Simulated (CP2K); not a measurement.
# Near-edge X-ray absorption of fluoroform by TDDFT

Where do the core excitations of fluoroform lie (C K and F K edges), and which settings decide that?

Main program and level: CP2K 2026.2; linear-response TDDFT with core-valence separation, all-electron GAPW.

### 1. Set-up

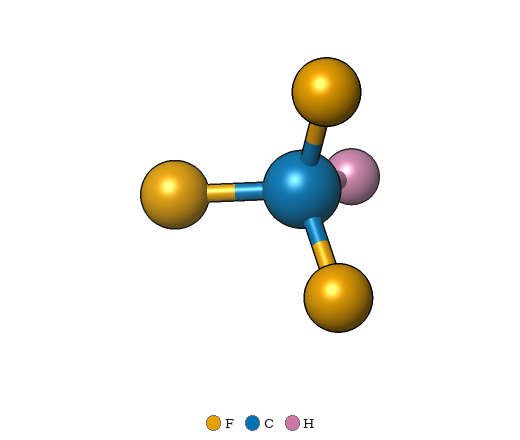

Start, viewed tilted; fluorine orange, carbon blue, hydrogen pink.

Bond lengths: F1–C2 1.350 Å, C2–F3 1.350 Å, C2–F4 1.350 Å, C2–H5 1.093 Å. Angles: F1–C2–F3 107.9°, F1–C2–F4 107.9°, F1–C2–H5 111.0°, F3–C2–F4 107.9°, F3–C2–H5 111.0°, F4–C2–H5 111.0°.

### 2. Relaxing the start structure

The start structure is a rough guess, built from the bonding pattern.

run.inp reads:

```
&GLOBAL
  PROJECT mol
  RUN_TYPE GEO_OPT
  PRINT_LEVEL LOW
  PREFERRED_DIAG_LIBRARY SCALAPACK
&END GLOBAL
&MOTION
  &GEO_OPT
    OPTIMIZER BFGS
    MAX_ITER 60
    MAX_FORCE 6.0E-4
    MAX_DR 6.0E-3
    RMS_DR 3.0E-3
  &END GEO_OPT
&END MOTION
&FORCE_EVAL
  &DFT
    BASIS_SET_FILE_NAME BASIS_MOLOPT_UZH
    POTENTIAL_FILE_NAME POTENTIAL_UZH
    CHARGE 0
    &MGRID
      CUTOFF 320
      REL_CUTOFF 40
    &END MGRID
    &SCF
      EPS_SCF 1.0E-6
      MAX_SCF 60
    &END SCF
    &XC
      &XC_FUNCTIONAL PBE
      &END XC_FUNCTIONAL
    &END XC
  &END DFT
  &SUBSYS
    &CELL
      ABC 10 10 10
      PERIODIC XYZ
    &END CELL
    &TOPOLOGY
      &CENTER_COORDINATES
      &END CENTER_COORDINATES
    &END TOPOLOGY
    &COORD
      F     1.106300   -0.619900   -0.387700
      C     0.001500    0.005700    0.071500
      F    -1.074600   -0.700900   -0.335200
      F    -0.057700    1.222900   -0.509400
      H     0.024500    0.092100    1.160700
    &END COORD
    &KIND F
      BASIS_SET TZV2P-MOLOPT-PBE-GTH-q7
      POTENTIAL GTH-PBE-q7
    &END KIND
    &KIND C
      BASIS_SET TZV2P-MOLOPT-PBE-GTH-q4
      POTENTIAL GTH-PBE-q4
    &END KIND
    &KIND H
      BASIS_SET TZV2P-MOLOPT-PBE-GTH-q1
      POTENTIAL GTH-PBE-q1
    &END KIND
  &END SUBSYS
&END FORCE_EVAL
```

Run with:

```bash
$ OMP_NUM_THREADS=2 cp2k.psmp -i run.inp -o run.out
```

Numbers of over 12 decimals in the logs are rounded to 6 here.

The log of the run:

```text
 [... set-up and first SCF ...]
    12 DIIS/Diag.  0.19E-05    0.3     0.00000079       -79.0212314948 -1.17E-11
  *** SCF run converged in    12 steps ***
  Electronic density on regular grids:        -26.0000004885       -0.0000004885
  Core density on regular grids:               25.9999999994       -0.0000000006
  Total charge density on r-space grids:       -0.0000004891
  Total charge density g-space grids:          -0.0000004891
  Overlap energy of the core charge distribution:               3.04208e-07
[...]
Total charge density on r-space grids:       -0.0000004689
  Total charge density g-space grids:          -0.0000004689
  Overlap energy of the core charge distribution:               2.60075e-07
  Self energy of the core charge distribution:               -207.797857
  Core Hamiltonian energy:                                     58.915061
  Hartree energy:                                              85.911163
  Exchange-correlation energy:                                -16.050868
  Total energy:                                               -79.022501
 ENERGY| Total FORCE_EVAL ( QS ) energy [hartree]            -79.022501
```

It took 56 s on 2 threads of Arm Neoverse V2, shared host; peak memory 0.58 GiB.

The optimisation converged. Bond lengths (Å): F1–C2 1.361, C2–F3 1.361, C2–F4 1.360, C–H 1.099.

### 3. C K edge, PBEh(45%), aug-cc-pVTZ

One atom of each bonding pattern is excited: C2 (bonded to 3 F and H).

run.inp reads:

```
&GLOBAL
  PROJECT mol
  RUN_TYPE ENERGY
  PRINT_LEVEL LOW
  PREFERRED_DIAG_LIBRARY SCALAPACK
&END GLOBAL
&FORCE_EVAL
  &DFT
    BASIS_SET_FILE_NAME EMSL_BASIS_SETS
    POTENTIAL_FILE_NAME POTENTIAL
    AUTO_BASIS RI_XAS MEDIUM
    CHARGE 0
    &MGRID
      CUTOFF 300
      REL_CUTOFF 50
      NGRIDS 5
    &END MGRID
    &QS
      METHOD GAPW
    &END QS
    &POISSON
      PERIODIC NONE
      PSOLVER WAVELET
    &END POISSON
    &SCF
      SCF_GUESS ATOMIC
      EPS_SCF 1.0E-07
      MAX_SCF 60
    &END SCF
    &XC
      &XC_FUNCTIONAL
        &HYB_GGA_XC_PBEH
          _BETA 0.45
        &END HYB_GGA_XC_PBEH
      &END XC_FUNCTIONAL
      &HF
        FRACTION 0.45
        &MEMORY
          MAX_MEMORY 3000
        &END MEMORY
      &END HF
    &END XC
    &XAS_TDP
      &DONOR_STATES
        DEFINE_EXCITED BY_INDEX
        ATOM_LIST 2
        STATE_TYPES 1s
        N_SEARCH 4
        LOCALIZE
      &END DONOR_STATES
      TAMM_DANCOFF T
      N_EXCITED 30
      GRID C 150 200
      &KERNEL
        RI_REGION 3
        &XC_FUNCTIONAL
          &HYB_GGA_XC_PBEH
            _BETA 0.45
          &END HYB_GGA_XC_PBEH
        &END XC_FUNCTIONAL
        &EXACT_EXCHANGE
          FRACTION 0.45
        &END EXACT_EXCHANGE
      &END KERNEL
    &END XAS_TDP
    &LOCALIZE
    &END LOCALIZE
  &END DFT
  &SUBSYS
    &CELL
      ABC 11 11 11
      PERIODIC NONE
    &END CELL
    &TOPOLOGY
      &CENTER_COORDINATES
      &END CENTER_COORDINATES
    &END TOPOLOGY
    &COORD
      F     1.090207   -0.688799   -0.360835
      C    -0.000289    0.004090    0.066089
      F    -1.120681   -0.640518   -0.359503
      F     0.029144    1.236903   -0.507137
      H     0.001619    0.088324    1.161387
    &END COORD
    &KIND F
      BASIS_SET aug-cc-pVTZ
      POTENTIAL ALL
    &END KIND
    &KIND C
      BASIS_SET aug-cc-pVTZ
      POTENTIAL ALL
    &END KIND
    &KIND H
      BASIS_SET aug-cc-pVTZ
      POTENTIAL ALL
    &END KIND
  &END SUBSYS
&END FORCE_EVAL
```

The log of the run:

```text
[banner, memory and clock lines left out]
 [... set-up lines ...]
 [... banner ...]
 TOTAL NUMBERS AND MAXIMUM NUMBERS
  Total number of            - Atomic kinds:                                   3
                             - Atoms:                                          5
                             - Shell sets:                                    61
                             - Shells:                                        65
                             - Primitive Cartesian functions:                 99
                             - Cartesian basis functions:                    245
                             - Spherical basis functions:                    207
  Maximum angular momentum of the orbital basis functions:                     3
 SCF PARAMETERS         Density guess:                                    ATOMIC
                        max_scf:                                              60
                        max_scf_history:                                       0
                        max_diis:                                              4
                        eps_scf:                                        1.00E-07
                        eps_scf_history:                                0.00E+00
                        eps_diis:                                       1.00E-01
                        eps_eigval:                                     1.00E-05
                        level_shift [a.u.]:                             0.000000
                        Mixing method:                           DIRECT_P_MIXING
                        No outer SCF
 Extrapolation method: initial_guess
 Number of electrons:                                                         34
 Number of occupied orbitals:                                                 17
 Number of molecular orbitals:                                                17
 Number of orbital functions:                                                207
 Number of independent orbital functions:                                    207
 SCF WAVEFUNCTION OPTIMIZATION
  Step     Update method      Time    Convergence         Total energy    Change
     1 P_Mix/Diag. 0.40E+00   13.0     0.26034025      -338.5561815426 -3.39E+02
     2 P_Mix/Diag. 0.40E+00    1.8     0.15108374      -338.2769164253  2.79E-01
     3 P_Mix/Diag. 0.40E+00    1.8     0.10767935      -338.1570974763  1.20E-01
     4 P_Mix/Diag. 0.40E+00    1.8     0.07577014      -338.1041977714  5.29E-02
     5 DIIS/Diag.  0.83E-02    1.8     0.06385757      -338.0795599320  2.46E-02
     6 DIIS/Diag.  0.23E-02    1.8     0.00208030      -338.0532711723  2.63E-02
     7 DIIS/Diag.  0.56E-02    1.8     0.00338859      -338.0532103846  6.08E-05
     8 DIIS/Diag.  0.44E-03    1.8     0.00013536      -338.0532852829 -7.49E-05
     9 DIIS/Diag.  0.15E-03    1.8     0.00013965      -338.0532855455 -2.63E-07
    10 DIIS/Diag.  0.13E-04    1.8     0.00000416      -338.0532855863 -4.08E-08
    11 DIIS/Diag.  0.60E-05    1.8     0.00000129      -338.0532855867 -4.71E-10
    12 DIIS/Diag.  0.24E-05    1.8     0.00000048      -338.0532855868 -1.71E-11
    13 DIIS/Diag.  0.16E-05    1.8     0.00000015      -338.0532855868 -3.18E-12
    14 DIIS/Diag.  0.16E-06    1.8     0.00000003      -338.0532855868 -1.19E-12
  *** SCF run converged in    14 steps ***
  Electronic density on regular grids:        -25.7525680512        8.2474319488
  Core density on regular grids:               34.0000000000        0.0000000000
  Hard and soft densities (Lebedev):         -143.9944102605     -135.7469779036
  Total Rho_soft + Rho1_hard - Rho1_soft      -34.0000004081
  Total charge density (r-space):              -0.0000004081
  Total Rho_soft + Rho0_soft (g-space):        -0.0000004643
  Overlap energy of the core charge distribution:               7.29932e-07
  Self energy of the core charge distribution:               -344.213390
  Core Hamiltonian energy:                                    -21.058289
  Hartree energy:                                              83.906895
  Exchange-correlation energy:                                 -9.052078
  Hartree-Fock Exchange energy:                               -16.058207
  GAPW| Exc from hard and soft atomic rho1:                   -11.735848
  GAPW| local Eh = 1 center integrals:                        -19.842370
  Total energy:                                              -338.053286
  !===========================================================================!
  !                              XAS TDP                                      !
  !    Starting TDDFPT driven X-rays absorption spectroscopy calculations     !
  !===========================================================================!
  # Create and initialize the XAS_TDP environment
 LOCALIZE| The spread relative to a set of orbitals is computed
 LOCALIZE| Orbitals to be localized: Those with index between          1 and        4
 LOCALIZE| Spread defined by the Berry phase operator
 LOCALIZE| Optimal unitary transformation generated by Jacobi algorithm
  XAS_TDP| Reference calculation: Restricted Closed-Shell Kohn-Sham
  XAS_TDP| Tamm-Dancoff Approximation (TDA): On
  XAS_TDP| Transition Dipole Representation: VELOCITY
  XAS_TDP| EPS_PGF_XAS: 1.0E-05 (= EPS_PGF_ORB)
  XAS_TDP| EPS_FILTER: 1.0E-10
  XAS_TDP| Radial Grid(s) Info: Kind,  na,  nr
                                   C, 150, 200
  XAS_TDP| RI Region's Radius:  3.00 Ang
  XAS_TDP| XC Kernel Functional(s) used for the kernel:
 [... set-up lines ...]
  XAS_TDP| Exact Exchange Kernel: Yes
  EXACT_EXCHANGE| Scale: 0.450
  EXACT_EXCHANGE| Potential : Coulomb
  EXACT_EXCHANGE| EPS_SCREENING: 1.0E-08
  XAS_TDP| Overlap matrix occupation:  1.00
  # Localizing core orbitals for better identification
    Spread Functional     sum_in -w_i ln(|z_in|^2)    sum_in w_i(1-|z_in|^2)
                          sum_in w_i(1-|z_in|^2)/n
    Initial Spread (Berry) :                 0.3078209019        0.3074219070
                                             0.0768554768
    Localization by iterative Jacobi rotation
    Localization  for spin   1 converged in      2 iterations
    Spread Functional     sum_in -w_i ln(|z_in|^2)    sum_in w_i(1-|z_in|^2)
                          sum_in w_i(1-|z_in|^2)/n
    Total Spread (Berry) :                   0.2238595001        0.2236324651
                                             0.0559081163
  # Diagonalize localized MOs wrt the KS matrix in the subspace of each excited
    atom for better donor state identification.
  # Assign the relevant subset of the    4  lowest energy MOs to excited atoms
                    Associated    Associated        Distance to   MO spread (Ang^2)
  Spin  MO index    atom index     atom kind    MO center (Ang)   -w_i ln(|z_ij|^2)
     1         4             2             C          1.953E-04           2.754E-02
  # Integrating the xc kernel on the atomic grids ...
      Excited atom, natoms in RI_REGION:
                 2                    5
  # Computing the RI 3-center Coulomb integrals ...
  # Computing the RI 3-center Exchange integrals for batch    1(/   1) of 1 atoms of kind: C
  # Start of calculations for donor state of type 1s for atom   2 of kind C
    The following localized MO(s) have been associated with the donor state(s)
    based on the overlap with the components of a minimal STO basis:
                                             Spin   MO index     overlap(sum)
                                                1          4          1.00211
    The next best overlap for spin 1 is 0.00000 for MO with index    1
    Mulliken population analysis retricted to the associated MO(s) yields:
                                                  Spin  MO index     charge
                                                     1         4      1.003
    Calculations done:
    First singlet XAS excitation energy (eV):                289.749235
  !===========================================================================!
  !     End of TDDFPT driven X-rays absorption spectroscopy calculations      !
  !===========================================================================!
 ENERGY| Total FORCE_EVAL ( QS ) energy [hartree]           -338.053286
```

Run time: 42 s. Hardware: 2 threads; peak memory 2.3 GiB; 77 s of CPU time.

207 basis functions. The leading line of an atom is its first one with 35 % of the strongest within 2.5 eV of its lowest line over the strength cut. The first lines with a strength over 0.0015, states within 0.01 eV together:

| atom | energy (eV) | states | strength, one atom |
| --- | --- | --- | --- |
| C2 (bonded to 3 F and H) | 289.75 | 1 | 0.0828 |
|  | 289.78 | 1 | 0.0828 |
|  | 290.16 | 1 | 0.0439 |
|  | 291.82 | 1 | 0.0051 |
|  | 292.57 | 1 | 0.0272 |
|  | 292.70 | 2 | 0.0218 |
|  | 294.76 | 1 | 0.0064 |

On this uncorrected scale the thresholds (GW2X ionisation energy less its shift, from the run below) lie at C2 293.0 eV; lines above them are discretised continuum.

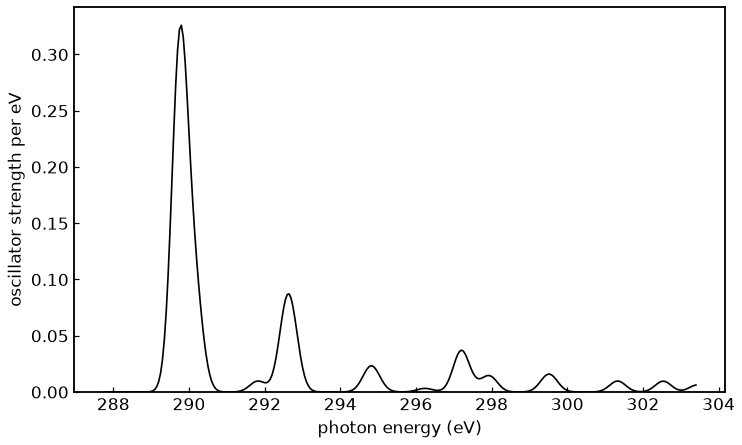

The C K spectrum of all atoms, Gaussian full width 0.5 eV.

### 4. GW2X correction, C K edge

Changed: GW2X switched on. The orbitals of the earlier run with this functional and basis are copied in, so most of the SCF is skipped.

Edit run.inp of step 3 so:

```diff
@@ -25,3 +25,3 @@
     &SCF
-      SCF_GUESS ATOMIC
+      SCF_GUESS RESTART
       EPS_SCF 1.0E-07
@@ -64,2 +64,4 @@
       &END KERNEL
+      &GW2X
+      &END GW2X
     &END XAS_TDP
```

The log of the run:

```text
 [... SCF ...]
 Total energy:                                              -338.053286
 [...]
  # Start of calculations for donor state of type 1s for atom   2 of kind C
    The following localized MO(s) have been associated with the donor state(s)
    based on the overlap with the components of a minimal STO basis:
                                             Spin   MO index     overlap(sum)
                                                1          4          1.00211
    The next best overlap for spin 1 is 0.00000 for MO with index    1
    Mulliken population analysis retricted to the associated MO(s) yields:
                                                  Spin  MO index     charge
                                                     1         4      1.003
    - GW2X correction for donor MO with spin  1 and MO index    4:
                             iteration                convergence (eV)
                                     1                       11.485262
                                     2                        0.420427
                                     3                        0.550999
                                     4                        0.151904
                                     5                        0.005305
      Final GW2X shift for this donor MO (eV):   6.435800
    Calculations done:
    First singlet XAS excitation energy (eV):                296.185037
    Ionization potentials for XPS (GW2X):                    299.452408
  !===========================================================================!
  !     End of TDDFPT driven X-rays absorption spectroscopy calculations      !
  !===========================================================================!
 ENERGY| Total FORCE_EVAL ( QS ) energy [hartree]           -336.892057
```

The job ended after 21 s (2 threads; peak memory 2.5 GiB).

The closing ENERGY line (-336.892 Ha) differs from the SCF total energy (-338.053 Ha); it is printed after the GW2X step and isn't used here.

Against PBEh(45%) in aug-cc-pVTZ, the leading line moves by +6.44 eV, to 296.19 eV.

| atom | GW2X shift (eV) | core ionisation energy (eV) | leading line (eV) | term value (eV) |
| --- | --- | --- | --- | --- |
| C2 | 6.44 | 299.45 | 296.19 | 3.26 |

### 5. F K edge, PBEh(45%), aug-cc-pVTZ

One atom of each bonding pattern is excited: F1 (bonded to C), counted 3 times.

Edit run.inp of step 4 so:

```diff
@@ -45,3 +45,3 @@
         DEFINE_EXCITED BY_INDEX
-        ATOM_LIST 2
+        ATOM_LIST 1
         STATE_TYPES 1s
@@ -52,3 +52,3 @@
       N_EXCITED 30
-      GRID C 150 200
+      GRID F 150 200
       &KERNEL
@@ -64,4 +64,2 @@
       &END KERNEL
-      &GW2X
-      &END GW2X
     &END XAS_TDP
```

The log of the run:

```text
 [... SCF ...]
 Total energy:                                              -338.053286
 [...]
  # Start of calculations for donor state of type 1s for atom   1 of kind F
    The following localized MO(s) have been associated with the donor state(s)
    based on the overlap with the components of a minimal STO basis:
                                             Spin   MO index     overlap(sum)
                                                1          2          0.99896
    The next best overlap for spin 1 is 0.00000 for MO with index    1
    Mulliken population analysis retricted to the associated MO(s) yields:
                                                  Spin  MO index     charge
                                                     1         2      0.999
    Calculations done:
    First singlet XAS excitation energy (eV):                684.099544
  !===========================================================================!
  !     End of TDDFPT driven X-rays absorption spectroscopy calculations      !
  !===========================================================================!
 ENERGY| Total FORCE_EVAL ( QS ) energy [hartree]           -338.053286
```

Run time: 19 s. Hardware: 2 threads; peak memory 2.3 GiB; 34 s of CPU time.

207 basis functions. The leading line of an atom is its first one with 35 % of the strongest within 2.5 eV of its lowest line over the strength cut. The first lines with a strength over 0.0015, states within 0.01 eV together:

| atom | energy (eV) | states | strength, one atom |
| --- | --- | --- | --- |
| F1 (bonded to C), 3 alike | 684.10 | 1 | 0.0333 |
|  | 684.80 | 1 | 0.0041 |
|  | 685.45 | 1 | 0.0079 |
|  | 685.77 | 1 | 0.0040 |
|  | 686.03 | 1 | 0.0113 |
|  | 688.07 | 1 | 0.0046 |
|  | 688.32 | 1 | 0.0035 |

On this uncorrected scale the thresholds (GW2X ionisation energy less its shift, from the run below) lie at F1 686.6 eV; lines above them are discretised continuum.

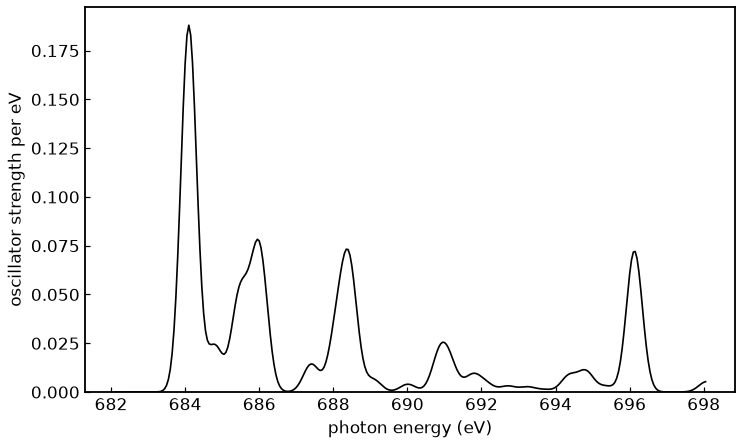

The F K spectrum of all atoms, Gaussian full width 0.5 eV.

### 6. GW2X correction, F K edge

Changed: GW2X switched on. The orbitals of the earlier run with this functional and basis are copied in, so most of the SCF is skipped.

Edit run.inp of step 5 so:

```diff
@@ -64,2 +64,4 @@
       &END KERNEL
+      &GW2X
+      &END GW2X
     &END XAS_TDP
```

The log of the run:

```text
 [... SCF ...]
 Total energy:                                              -338.053286
 [...]
  # Start of calculations for donor state of type 1s for atom   1 of kind F
    The following localized MO(s) have been associated with the donor state(s)
    based on the overlap with the components of a minimal STO basis:
                                             Spin   MO index     overlap(sum)
                                                1          2          0.99896
[...]
4                        0.000020
      Final GW2X shift for this donor MO (eV):   4.578590
    Calculations done:
    First singlet XAS excitation energy (eV):                688.678135
    Ionization potentials for XPS (GW2X):                    691.196076
  !===========================================================================!
  !     End of TDDFPT driven X-rays absorption spectroscopy calculations      !
  !===========================================================================!
 ENERGY| Total FORCE_EVAL ( QS ) energy [hartree]           -336.892057
```

Elapsed: 21 s, on 2 threads; peak memory 2.5 GiB; 36 s of CPU time.

The closing ENERGY line (-336.892 Ha) differs from the SCF total energy (-338.053 Ha); it is printed after the GW2X step and isn't used here.

Against PBEh(45%) in aug-cc-pVTZ, the leading line moves by +4.58 eV, to 688.68 eV.

| atom | GW2X shift (eV) | core ionisation energy (eV) | leading line (eV) | term value (eV) |
| --- | --- | --- | --- | --- |
| F1 | 4.58 | 691.20 | 688.68 | 2.52 |

[end of part 1 of 2]

[Banner, clock and machine lines of the logs are left out without a mark of their own.]

[Logs are printed without paths, hosts, clocks, repeated set-up lines and the standing remarks that a program may print on its own settings, such as how far it seeks lower states.]

[Hosts, paths, dates, database ids (printed as entryN), source tags and the programs' standing remarks are cut or masked in the printed files.]
